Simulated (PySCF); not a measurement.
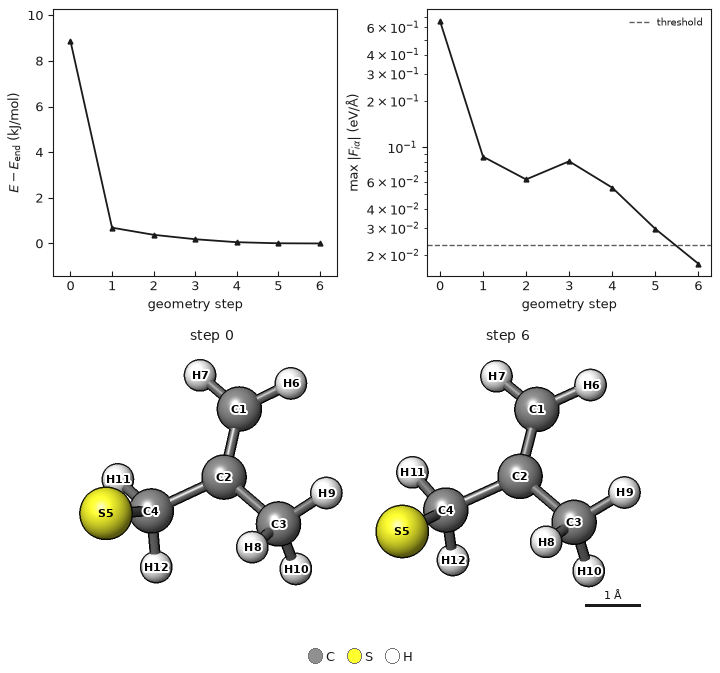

First and last geometry of a relaxation of C₄H₇S (charge −1), with the history of the run. A ball-and-stick model, seen at a tilt.

The start comes from GFN2-xTB.

Theory: PBE0-D3(BJ)/def2-SVP geometry optimisation, gas phase (PySCF). 

Did the run converge, and what did it change?

Answer. It converged. Over 6 geometry steps the energy falls by 8.86 kJ/mol. The largest force component goes from 0.66 to 0.018 eV/Å. The atom that moves furthest after the best rigid fit is S5 (0.33 Å). Largest moves by element: S 0.33 Å, H 0.24 Å, C 0.07 Å. Near-neighbour distances that change, for instance: C2–C4 1.486 → 1.506 Å, C1–H6 1.081 → 1.097 Å, C3–H8 1.089 → 1.104 Å, C1–C2 1.330 → 1.343 Å. Among the angles between lasting bonds that change: C2–C4–S5 107.5° → 112.5°, C2–C4–H12 111.4° → 107.2°, C2–C4–H11 111.5° → 107.9°.

Limits of the set-up: the basis has no diffuse functions, which an anion needs.

Timing: the PBE0-D3(BJ)/def2-SVP geometry optimisation behind this (12 atoms in its input) took 22 s of wall time on one thread (processor not recorded).
